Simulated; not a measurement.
# NiSn3: energy against volume

This session on NiSn3 sets out to follow energy and moments against volume.

Program: an electronic-structure code. Level of theory: DFT PBE, scalar-relativistic, plane waves, PAW. These are calculated values, not measurements.

2 further runs of the same task are left out: 2 set aside as unsound or not needed. Runs told in other sessions of the task aren't counted.

## (1) The structure to begin with

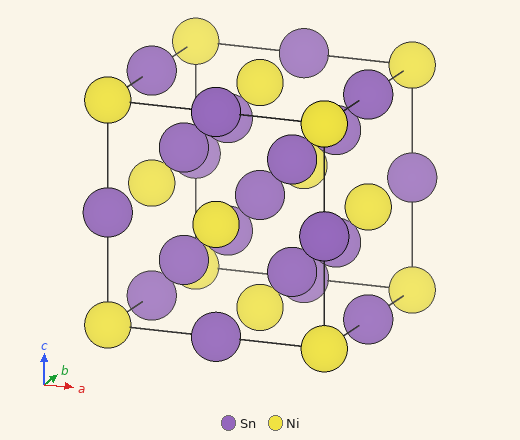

The starting structure, seen slightly off an axis (tin purple, nickel yellow). Atoms on the faces are drawn again on the opposite ones. The cell drawn here is the conventional one.

Coordinates:

```
CELL_PARAMETERS angstrom
0.00000 3.56952 3.56952
3.56952 0.00000 3.56952
3.56952 3.56952 0.00000
ATOMIC_POSITIONS crystal
Sn 0.25000 0.25000 0.25000
Sn 0.75000 0.75000 0.75000
Sn 0.50000 0.50000 0.50000
Ni 0.00000 0.00000 0.00000
```

This cell was relaxed beforehand with the same method: volume 22.74 Å³/atom, gap on the mesh none (metal).

The structure is invented: a known structure type filled with these elements, not a reported compound.

## (2) V/V0 = 1.06, start: large parallel starting moments

Contents of input.yaml:

```yaml
crystal:
  lattice:
    - [0.0, 3.6395272939, 3.6395272939]
    - [3.6395272939, 0.0, 3.6395272939]
    - [3.6395272939, 3.6395272939, 0.0]
  atoms:
    - { symbol: Sn, position: [0.25, 0.25, 0.25] }
    - { symbol: Sn, position: [0.75, 0.75, 0.75] }
    - { symbol: Sn, position: [0.5, 0.5, 0.5] }
    - { symbol: Ni, position: [0.0, 0.0, 0.0], spin: 2.5 }
basis:
  ecutwfc: 420
kpoints:
  mp_grid: { grid: [10, 10, 10] }
hamiltonian:
  xc: pbe
scf:
  occupations: { method: gaussian, width: 0.1 }
  lower_state_search: "off"
output:
  forces: true
  stress: true
  eigenvalues: true
  populations: true
magnetization:
  spin_polarized: true
```

On the command line:

```sh
dft run input.yaml --threads 1 --pin off --max-ram 2560MiB --backend cpu --events-out ev --progress --plain --runs-dir out
```

The program printed, cut to the lines that bear on the results:

```text
Warning: RAYON_NUM_THREADS=1 ignored (pool sized by the plan → 1); use --threads N
[...]
Pseudopotentials: kind: paw
Pseudopotential: Sn, paw, valence charge 14, recommended cutoff 420 eV (normal), Sn.paw
Pseudopotential: Ni, paw, valence charge 18, recommended cutoff 420 eV (normal), Ni.paw
Functional definition: PBE
[...]
Crystal: 4 atoms, lattice volume = 96.420 Å³
Basis set: ecut = 420 eV, 1893 PW (Γ), exchange–correlation on 72×72×72 points (8 copies of the dense FFT grid, shifted against one another)
Bands: 38, of which v1, the nominal top of the filled ones, is band 30 counted from 1 (29 counted from 0)
Symmetry: 48 space group operations
Space group: Fm-3m (ITA 225), of the structure as read, at distance tolerance 4.6e-5 Å
Magnetic group: BNS 225.116 (UNI 1618), of the structure as read, at distance tolerance 4.6e-5 Å
k-points: 47 of 1000
[...]
Starting moments: Σ|m| = 2.5 μB on 1 of 4 sites
[...]
SCF iter   1: F=—  HF=-23912.883828 eV  |F-HF|=—  |Δ(HF+E_count)|=         —  Δρ=1.81e-1 (↑2.87e-2 ↓1.81e-1)  dr2=2.16e1  dr2_m=9.51e0  M=0.205 μB ∫|m|=0.263 μB  β_m=0.30  ethr=3.10e-3  ⟨swp⟩=8.0  Hψ=15269  notcnv=0
[...]
spin=Collinear: Kerker preconditioning applied to the charge; magnetization (m = ρ↑ − ρ↓) channel mixes plain (no charge-response kernel on spin).
[...]
spin-set hold released at iteration 10 (site moments contracting): the magnetisation degrees of freedom join the quasi-Newton model from the next iteration; the mixer history was flushed
[...]
SCF iter  21: F=-23911.119791 eV  HF=-23911.119791 eV  |F-HF|=1.89e-10  |Δ(HF+E_count)|=  2.22e-10  Δρ=2.82e-7 (↑1.98e-7 ↓2.82e-7)  dr2=2.35e-10  dr2_m=4.03e-12  M=-0.000 μB ∫|m|=0.000 μB  ethr=9.18e-12  ⟨swp⟩=1.2  Hψ=7423  notcnv=0
WARN: the starting moments were not kept: the SCF closed with an absolute magnetisation of 5.4e-6 μB, where they sum to 2.5 μB in size (1 site). That is at most 0.1 of that sum. Measured as dr2_m measures the in/out step, that magnetisation stands 2.2e-11 eV from none, at or under the [...]
SCF converged after 21 iterations
Magnetization: -0.0000 μB (30.0000 up, 30.0000 down)
Absolute magnetization: 0.0000 μB (∫|ρ↑−ρ↓|, with the PAW one-centre terms)
Spin contamination: 0.0000 ħ² per cell (⟨S²⟩ above its minimum at these occupations)
Per-site moments (μB) at R_I (Å): [(4.0168919246793067e-7, 1.300168276392246), (4.0168919266585273e-7, 1.300168276392246), (-2.848224596964876e-8, 1.300168276392246), (-2.4439820323659905e-6, 1.300168276392246)]
Free energy (F): -23911.119791 eV
[...]
E sigma→0 (E₀):  -23911.114505 eV
Entropy (-TS):   -0.010571 eV (-2.643 meV/atom)
Fermi energy:    11.048201 eV
[...]
--- Forces (eV/Å), atoms counted from 1 ---
  atom   1  Sn     0.00000000     0.00000000     0.00000000
  atom   2  Sn    -0.00000000     0.00000000     0.00000000
  atom   3  Sn     0.00000000     0.00000000    -0.00000000
  atom   4  Ni    -0.00000000     0.00000000    -0.00000000
[...]
--- Stress (GPa, compression-positive) ---
       -3.190752       0.000000      -0.000000
       -0.000000      -3.190752      -0.000000
       -0.000000      -0.000000      -3.190752
  P = ⅓ Tr σ = -3.1908 GPa (-31.908 kbar)
--- Band table (eV; the first three rows and the last of 94) ---
[...]
--- Löwdin populations: 4 sites ---
  site symbol       q [e]    m [muB]
     0     Sn     14.0578     0.0000
     1     Sn     14.0578     0.0000
     2     Sn     13.9978    -0.0000
     3     Ni     17.6161    -0.0000
  spilling = 0.004508 (of n_electrons = 60.000000)
```

Wall time 77 s (1 thread of Intel Xeon at 2.50GHz (Skylake/Cascade Lake), shared host); peak memory 0.56 GiB.

This run gives -5977.7786 eV/atom at zero smearing, pressure -3.19 GPa and no gap on the mesh. The moments have vanished. The log warns that the starting moments were lost.

## (3) V/V0 = 1.12, start: large parallel starting moments

input.yaml: that of step 2 with these lines changed.

```diff
@@ -2,5 +2,5 @@
   lattice:
-    - [0.0, 3.6395272939, 3.6395272939]
-    - [3.6395272939, 0.0, 3.6395272939]
-    - [3.6395272939, 3.6395272939, 0.0]
+    - [0.0, 3.7069412215, 3.7069412215]
+    - [3.7069412215, 0.0, 3.7069412215]
+    - [3.7069412215, 3.7069412215, 0.0]
   atoms:
```

On the command line:

```sh
dft run input.yaml --threads 1 --pin off --max-ram 2560MiB --backend cpu --events-out ev --progress --plain --runs-dir out
```

The program printed, cut to the lines that bear on the results:

```text
Warning: RAYON_NUM_THREADS=1 ignored (pool sized by the plan → 1); use --threads N
[...]
[... 4 set-up lines as earlier in the session ...]
[...]
Crystal: 4 atoms, lattice volume = 101.877 Å³
Basis set: ecut = 420 eV, 1989 PW (Γ), exchange–correlation on 72×72×72 points (8 copies of the dense FFT grid, shifted against one another)
Bands: 38, of which v1, the nominal top of the filled ones, is band 30 counted from 1 (29 counted from 0)
[... 1 set-up line as earlier in the session ...]
Space group: Fm-3m (ITA 225), of the structure as read, at distance tolerance 4.7e-5 Å
Magnetic group: BNS 225.116 (UNI 1618), of the structure as read, at distance tolerance 4.7e-5 Å
k-points: 47 of 1000
[...]
Starting moments: Σ|m| = 2.5 μB on 1 of 4 sites
[...]
WARN: the starting moments were not kept: the SCF closed with an absolute magnetisation of 1.7e-5 μB, where they sum to 2.5 μB in size (1 site). That is at most 0.1 of that sum. Measured as dr2_m measures the in/out step, that magnetisation stands 3.0e-10 eV from none, at or under the [...]
Per-site moments (μB) at R_I (Å): [(1.0348895958100158e-6, 1.324250923113821), (1.0348895955756877e-6, 1.3242509231138209), (-2.927837917783197e-7, 1.3242509231138209), (-9.253560431705207e-6, 1.3242509231138209)]
Free energy (F): -23910.970351 eV
[...]
E sigma→0 (E₀):  -23910.965209 eV
Entropy (-TS):   -0.010284 eV (-2.571 meV/atom)
Fermi energy:    10.240041 eV
[...]
--- Forces (eV/Å), atoms counted from 1 ---
  atom   1  Sn     0.00000000     0.00000000     0.00000000
  atom   2  Sn     0.00000000     0.00000000     0.00000000
  atom   3  Sn     0.00000000    -0.00000000     0.00000000
  atom   4  Ni    -0.00000000     0.00000000    -0.00000000
[...]
--- Stress (GPa, compression-positive) ---
       -5.453375       0.000000       0.000000
       -0.000000      -5.453375      -0.000000
        0.000000       0.000000      -5.453375
  P = ⅓ Tr σ = -5.4534 GPa (-54.534 kbar)
--- Band table (eV; the first three rows and the last of 94) ---
[...]
--- Löwdin populations: 4 sites ---
  site symbol       q [e]    m [muB]
     0     Sn     14.0603     0.0000
     1     Sn     14.0603     0.0000
     2     Sn     14.0034    -0.0000
     3     Ni     17.6194    -0.0000
  spilling = 0.004275 (of n_electrons = 60.000000)
```

Run time: 84 s. Hardware: 1 thread of Intel Xeon at 2.50GHz (Skylake/Cascade Lake), shared host; peak memory 0.57 GiB.

Result: -5977.7413 eV/atom at zero smearing, pressure -5.45 GPa and no gap on the mesh. The moments have vanished. The log warns that the starting moments were lost.

## (4) V/V0 = 1.2, start: large parallel starting moments

input.yaml: that of step 3 with these lines changed.

```diff
@@ -2,5 +2,5 @@
   lattice:
-    - [0.0, 3.7069412215, 3.7069412215]
-    - [3.7069412215, 0.0, 3.7069412215]
-    - [3.7069412215, 3.7069412215, 0.0]
+    - [0.0, 3.7931799028, 3.7931799028]
+    - [3.7931799028, 0.0, 3.7931799028]
+    - [3.7931799028, 3.7931799028, 0.0]
   atoms:
```

On the command line:

```sh
dft run input.yaml --threads 1 --pin off --max-ram 2560MiB --backend cpu --events-out ev --progress --plain --runs-dir out
```

The program printed, cut to the lines that bear on the results:

```text
Warning: RAYON_NUM_THREADS=1 ignored (pool sized by the plan → 1); use --threads N
[...]
[... 4 set-up lines as earlier in the session ...]
[...]
Crystal: 4 atoms, lattice volume = 109.154 Å³
Basis set: ecut = 420 eV, 2109 PW (Γ), exchange–correlation on 72×72×72 points (8 copies of the dense FFT grid, shifted against one another)
Bands: 38, of which v1, the nominal top of the filled ones, is band 30 counted from 1 (29 counted from 0)
[... 1 set-up line as earlier in the session ...]
Space group: Fm-3m (ITA 225), of the structure as read, at distance tolerance 4.8e-5 Å
Magnetic group: BNS 225.116 (UNI 1618), of the structure as read, at distance tolerance 4.8e-5 Å
k-points: 47 of 1000
[...]
Starting moments: Σ|m| = 2.5 μB on 1 of 4 sites
[...]
WARN: the starting moments were not kept: the SCF closed with an absolute magnetisation of 1.7e-5 μB, where they sum to 2.5 μB in size (1 site). That is at most 0.1 of that sum. Measured as dr2_m measures the in/out step, that magnetisation stands 2.2e-10 eV from none, at or under the [...]
Per-site moments (μB) at R_I (Å): [(-3.0172320522693316e-7, 1.3550584397416225), (-3.0172320493025654e-7, 1.3550584397416223), (1.0377556449914661e-6, 1.3550584397416223), (6.0716254587269e-6, 1.3550584397416225)]
Free energy (F): -23910.673536 eV
[...]
E sigma→0 (E₀):  -23910.668308 eV
Entropy (-TS):   -0.010458 eV (-2.614 meV/atom)
Fermi energy:    9.289930 eV
[...]
--- Forces (eV/Å), atoms counted from 1 ---
  atom   1  Sn     0.00000000     0.00000000    -0.00000000
  atom   2  Sn    -0.00000000     0.00000000     0.00000000
  atom   3  Sn     0.00000000    -0.00000000     0.00000000
  atom   4  Ni    -0.00000000     0.00000000    -0.00000000
[...]
--- Stress (GPa, compression-positive) ---
       -7.456023      -0.000000       0.000000
       -0.000000      -7.456023      -0.000000
        0.000000      -0.000000      -7.456023
  P = ⅓ Tr σ = -7.4560 GPa (-74.560 kbar)
--- Band table (eV; the first three rows and the last of 94) ---
[...]
--- Löwdin populations: 4 sites ---
  site symbol       q [e]    m [muB]
     0     Sn     14.0617    -0.0000
     1     Sn     14.0617    -0.0000
     2     Sn     14.0117     0.0000
     3     Ni     17.6249     0.0000
  spilling = 0.004000 (of n_electrons = 60.000000)
```

Wall time 89 s (1 thread of Intel Xeon at 2.50GHz (Skylake/Cascade Lake), shared host); peak memory 0.58 GiB.

This run gives -5977.6671 eV/atom at zero smearing, pressure -7.46 GPa and no gap on the mesh. The moments have vanished. The log warns that the starting moments were lost.

## (5) V/V0 = 1.3, start: large parallel starting moments

input.yaml: that of step 4 with these lines changed.

```diff
@@ -2,5 +2,5 @@
   lattice:
-    - [0.0, 3.7931799028, 3.7931799028]
-    - [3.7931799028, 0.0, 3.7931799028]
-    - [3.7931799028, 3.7931799028, 0.0]
+    - [0.0, 3.8957475808, 3.8957475808]
+    - [3.8957475808, 0.0, 3.8957475808]
+    - [3.8957475808, 3.8957475808, 0.0]
   atoms:
```

On the command line:

```sh
dft run input.yaml --threads 1 --pin off --max-ram 2560MiB --backend cpu --events-out ev --progress --plain --runs-dir out
```

The program printed, cut to the lines that bear on the results:

```text
Warning: RAYON_NUM_THREADS=1 ignored (pool sized by the plan → 1); use --threads N
[...]
[... 4 set-up lines as earlier in the session ...]
[...]
Crystal: 4 atoms, lattice volume = 118.250 Å³
Basis set: ecut = 420 eV, 2277 PW (Γ), exchange–correlation on 80×80×80 points (8 copies of the dense FFT grid, shifted against one another)
Bands: 38, of which v1, the nominal top of the filled ones, is band 30 counted from 1 (29 counted from 0)
[... 1 set-up line as earlier in the session ...]
Space group: Fm-3m (ITA 225), of the structure as read, at distance tolerance 4.9e-5 Å
Magnetic group: BNS 225.116 (UNI 1618), of the structure as read, at distance tolerance 4.9e-5 Å
k-points: 47 of 1000
[...]
Starting moments: Σ|m| = 2.5 μB on 1 of 4 sites
[...]
WARN: the starting moments were not kept: the SCF closed with an absolute magnetisation of 2.3e-5 μB, where they sum to 2.5 μB in size (1 site). That is at most 0.1 of that sum. Measured as dr2_m measures the in/out step, that magnetisation stands 5.1e-10 eV from none, at or under the [...]
Per-site moments (μB) at R_I (Å): [(-5.729029344388823e-7, 1.3916992533281354), (-5.729029343390574e-7, 1.3916992533281354), (1.5181366962642235e-6, 1.3916992533281354), (1.1253022402373807e-5, 1.3916992533281354)]
Free energy (F): -23910.205570 eV
[...]
E sigma→0 (E₀):  -23910.199682 eV
Entropy (-TS):   -0.011777 eV (-2.944 meV/atom)
Fermi energy:    8.262622 eV
[...]
--- Forces (eV/Å), atoms counted from 1 ---
  atom   1  Sn    -0.00000000     0.00000000     0.00000000
  atom   2  Sn    -0.00000000    -0.00000000     0.00000000
  atom   3  Sn     0.00000000    -0.00000000     0.00000000
  atom   4  Ni    -0.00000000     0.00000000     0.00000000
[...]
--- Stress (GPa, compression-positive) ---
       -8.868414       0.000000       0.000000
        0.000000      -8.868414       0.000000
        0.000000      -0.000000      -8.868414
  P = ⅓ Tr σ = -8.8684 GPa (-88.684 kbar)
--- Band table (eV; the first three rows and the last of 94) ---
[...]
--- Löwdin populations: 4 sites ---
  site symbol       q [e]    m [muB]
     0     Sn     14.0617    -0.0000
     1     Sn     14.0617    -0.0000
     2     Sn     14.0220     0.0000
     3     Ni     17.6327     0.0000
  spilling = 0.003699 (of n_electrons = 60.000000)
```

Wall time 1.7 min (1 thread of Intel Xeon at 2.50GHz (Skylake/Cascade Lake), shared host); peak memory 0.61 GiB.

Read-out: -5977.5499 eV/atom at zero smearing, pressure -8.87 GPa and no gap on the mesh. The moments have vanished. The log warns that the starting moments were lost.

## (6) What the volume changes

The cell is scaled evenly at fixed fractional positions; V0 is the volume of the base cell. Start: large parallel starting moments.

| V/V0 | energy above the lowest (meV/atom) | pressure (GPa) |
| --- | --- | --- |
| 1.06 | 0.00 | -3.2 |
| 1.12 | 37.3 | -5.5 |
| 1.20 | 112 | -7.5 |
| 1.30 | 229 | -8.9 |

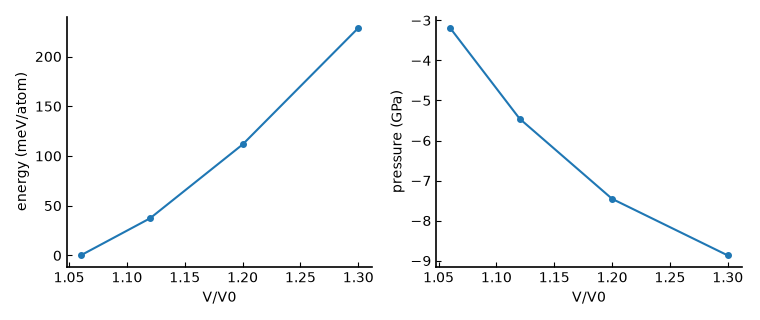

Energy above the lowest point and pressure against volume.

## (7) Summary of results

| quantity | value |
| --- | --- |
| lowest point, start “large parallel starting moments” | V/V0 = 1.06 |

**Reading.** For the start “large parallel starting moments” the lowest point lies at V/V0 = 1.06, the smallest volume tried; all points are expanded cells, and the minimum lies below them. From this start no run keeps a moment; that shows where this start leads, and other orders were not tried at these volumes.
